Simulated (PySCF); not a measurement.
```xyz
14
charge 0, multiplicity 1
C    -1.2744   -1.1539   -0.1474
B    -0.2492   -0.0281    0.2468
C    -0.6947    1.4522    0.4893
C     1.2654   -0.4185    0.4225
O     2.0908    0.6680    0.7563
H    -1.7246   -0.8971   -1.1234
H    -2.1200   -1.1625    0.5624
H    -0.8621   -2.1721   -0.2158
H    -1.7272    1.6914    0.1976
H    -0.5856    1.6455    1.5735
H     0.0120    2.1543    0.0178
H     1.5781   -0.9234   -0.5204
H     1.2926   -1.2290    1.1879
H     2.9982    0.3581    0.8225
```

What structure does this define?

Formula C₃H₉BO. SMILES: `CB(C)CO`. It has no ring. Among its groups: alcohol. Coordination: 3 C tetrahedral; 1 B trigonal planar; 1 O bent.

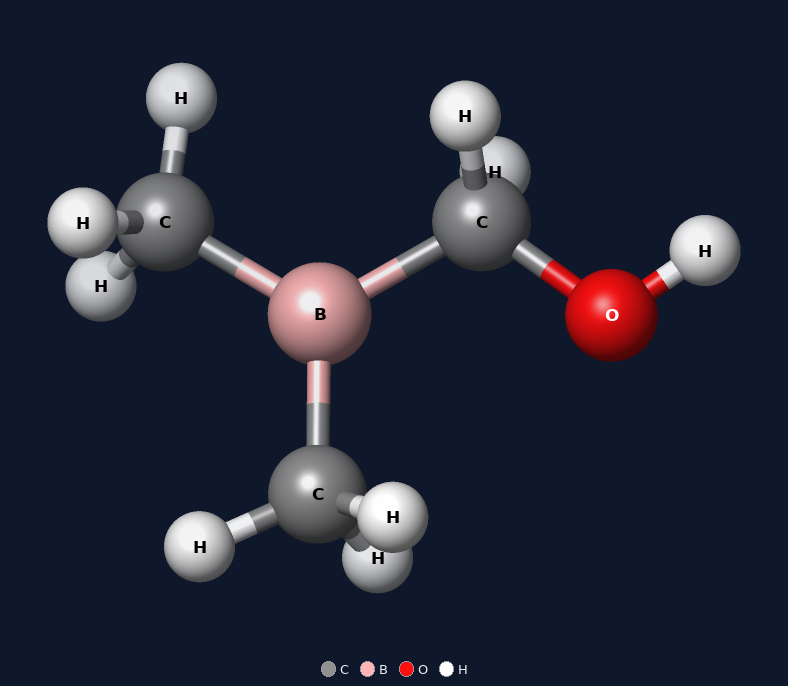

Source: calculation with PySCF.

Cost: the PBE0/6-31G* NMR shielding run behind this (14 atoms in its input) took 6.4 s of wall time on one thread of Arm Neoverse V1, with a peak memory of 0.51 GiB. The host was shared, so the time is rough.
